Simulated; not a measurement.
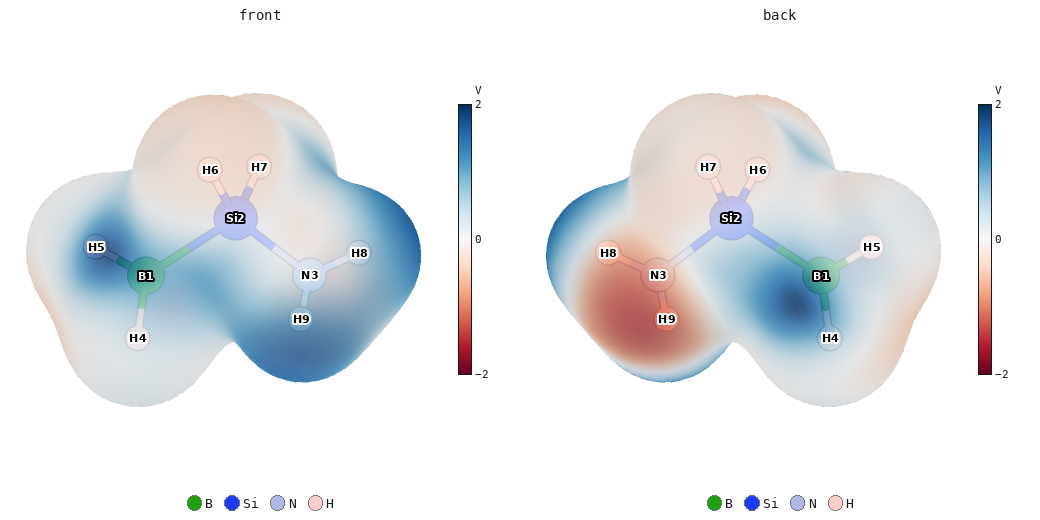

Figure. BH6NSi (SMILES B[SiH2]N). The electrostatic potential painted on the density surface at 0.002 e/bohr³, seen from the front and from behind; the colour scale runs from red (negative) to blue (positive).

Theory: RKS r2SCAN-D4/def2-SVP.

```yaml
atoms:
  - { symbol: B, position_ang: [-1.0247, 0.7354, -1.0431] }
  - { symbol: Si, position_ang: [0.5966, 0.2009, 0.0056] }
  - { symbol: N, position_ang: [0.3308, -1.2682, 0.8990] }
  - { symbol: H, position_ang: [-2.1387, 0.3647, -0.7504] }
  - { symbol: H, position_ang: [-0.9338, 1.5198, -1.9586] }
  - { symbol: H, position_ang: [0.8937, 1.4445, 0.8240] }
  - { symbol: H, position_ang: [1.8166, -0.0014, -0.8380] }
  - { symbol: H, position_ang: [1.0917, -1.6724, 1.4379] }
  - { symbol: H, position_ang: [-0.5437, -1.3696, 1.4066] }
```

Q: Which sites attract a positive test charge, and which a negative one?

A: A positive charge is drawn to the negative regions and a negative charge to the positive ones. The most negative region (about −1.3 V, or −30 kcal/mol for a unit charge) lies over N3, the most positive (about +1.8 V, or +42 kcal/mol for a unit charge) over B1. N3 is a likely acceptor of a hydrogen bond.

The r2SCAN-D4/def2-SVP relaxation behind this (9 atoms in its input) took 27 s of wall time on one thread of Intel Xeon 6975P-C (Granite Rapids), with a peak memory of 0.17 GiB. The command was `dft run input.yaml --threads 1 --pin off --max-ram 2048MiB --backend cpu --events-out ev --progress --plain --runs-dir out`. The host was shared, and the program was a development build.
